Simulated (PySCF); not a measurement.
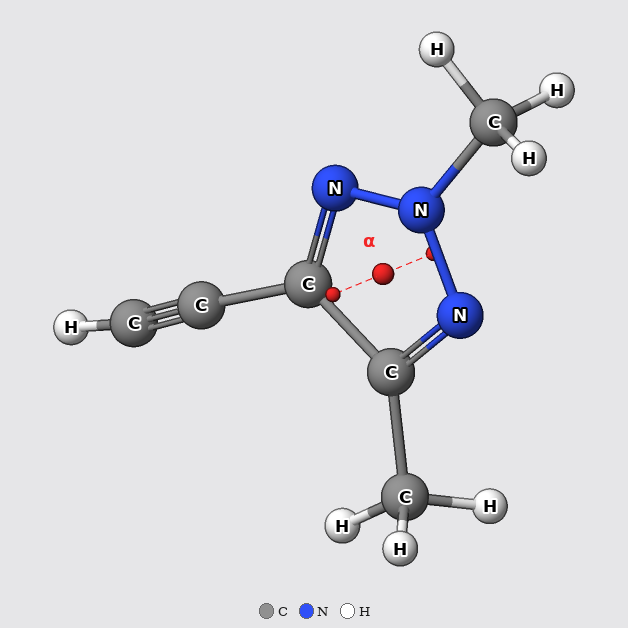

The small points mark where nucleus-independent chemical shifts (NICS) were computed: at the centre of each lettered ring and 1 Å above and below it. Geometry: a frame of a GFN2-xTB molecular-dynamics simulation, not a minimum. Method: GIAO PBE0/pcSseg-1 NMR shielding, non-relativistic, gas phase (PySCF 2.14.0).

Give NICS(0), NICS(1) and the out-of-plane component NICS(1)zz for each ring (means of the two sides).

```json
{"ring": "α", "members": "C2N3", "NICS(0)": "−13.0", "NICS(1)": "−12.7", "NICS(1)zz": "−30.7"}
```

Values in ppm.

Question. What do the values say about the ring currents?

Answer. Ring α: diatropic, as in an aromatic ring. NICS is one index among several.

Timing: the PBE0/pcSseg-1 NMR shielding run behind this (16 atoms in its input) took 19 s of wall time on one thread of Arm Neoverse V2, with a peak memory of 0.86 GiB. The host was shared with other jobs, which can slow a run.
